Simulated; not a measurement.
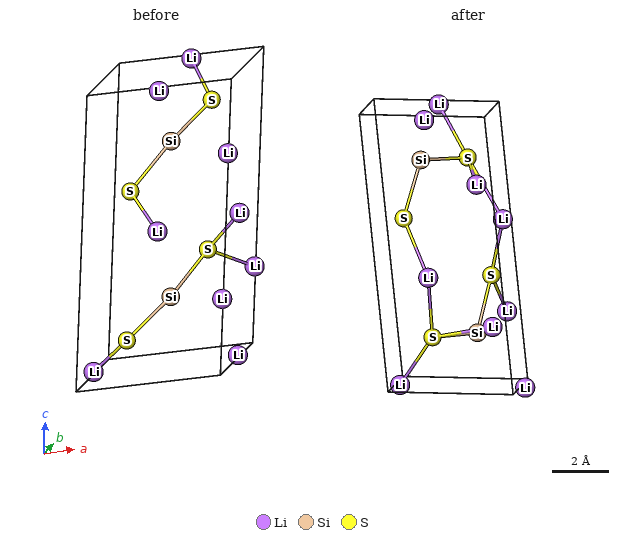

The structure of solid Li3SiS2 (a generated structure, set up in P1) (coarse preliminary run) before (left) and after (right) a relaxation, at one scale.

A ball-and-stick model of the cell of the calculation, reduced to other axes, seen slightly off an axis. Lengths and directions refer to the drawn axes.

Theory: DFT PBE, scalar-relativistic, plane waves, PAW. Set-up: plane-wave cutoff 420 eV; k-point mesh 4 × 4 × 2; occupations gaussian; smearing width 0.2 eV; no spin polarisation; cell and atoms relaxed; force threshold 0.025 eV/Å; at most 60 steps.

> Summarise the run.

The run was cut off at its time limit before the relaxation converged, so the last structure is only a point on the way. The energy falls by 296 meV per atom in 16 geometry steps. Largest force component: 0.59 eV/Å at the start, 0.27 eV/Å at the end. The pressure goes from −1.04 to −0.22 GPa. The largest moves relative to the cell, 1.14 Å, are those of Li and Si atoms. By element the largest moves are Li 1.14 Å, Si 1.13 Å, S 0.69 Å. The drawn cell changes as follows: a 5.274 → 4.599 Å (−12.8 %), b 5.408 → 5.049 Å (−6.6 %), c 10.748 → 10.201 Å (−5.1 %), α 80.2° → 92.3°, β 81.0° → 95.5°, γ 80.4° → 94.1°; the volume changes by −20.4 %. Near-neighbour distances that change, for instance: Li–S 5.296 → 2.918 Å, Li–S 4.402 → 2.592 Å, Li–S 4.312 → 2.574 Å, Li–S 4.131 → 2.502 Å. New bonds form: Li–S (4.13 → 2.50 Å), Li–S (4.31 → 2.57 Å), Li–S (4.40 → 2.59 Å). Bond angles that change, for instance: S–Si–S 171.0° → 111.7°, S–Si–S 166.4° → 107.7°, S–Li–S 178.6° → 122.0°. The space group stays P1 (No. 1). The run took 5.4 min on 1 thread of Arm Neoverse V2 (shared host), peak memory 0.5 GiB.
